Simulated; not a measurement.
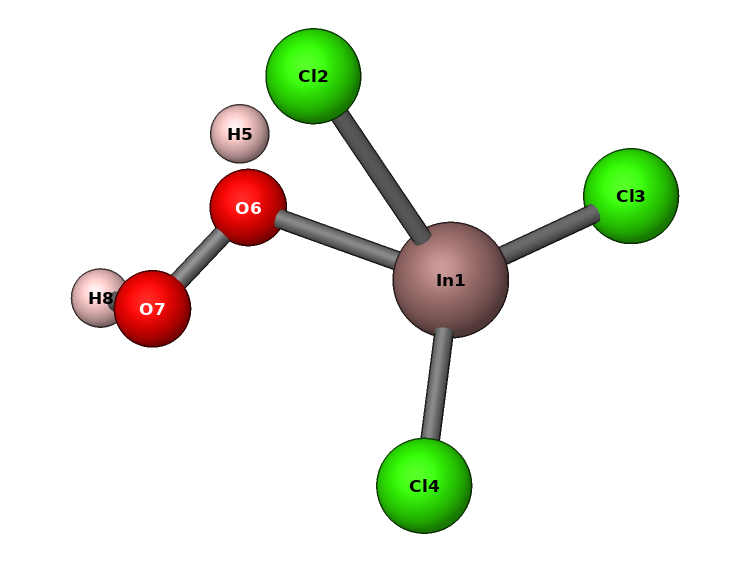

The questions are on Mulliken charges. Geometry: start. Properties computed with RKS PBE0-D4/def2-SVP, core potentials on In.

### Which atom carries the highest charge (most positive or least negative)?

In1 (0.76 e).

### And the lowest?

Cl2, O6 (−0.35 e).

Give the Mulliken charges atom by atom.

| atom | value (e) |
| --- | --- |
| In1 | 0.76 |
| Cl2 | −0.35 |
| Cl3 | −0.22 |
| Cl4 | −0.21 |
| H5 | 0.31 |
| O6 | −0.35 |
| O7 | −0.15 |
| H8 | 0.21 |

Mulliken values depend strongly on the basis set and can even reverse the polarity of a bond.

Timing: the PBE0-D4/def2-SVP run behind this (8 atoms in its input) took 1.7 min (wall time) on 8 threads of Intel Xeon at 2.5 GHz. The host was shared, and the program was a development build.
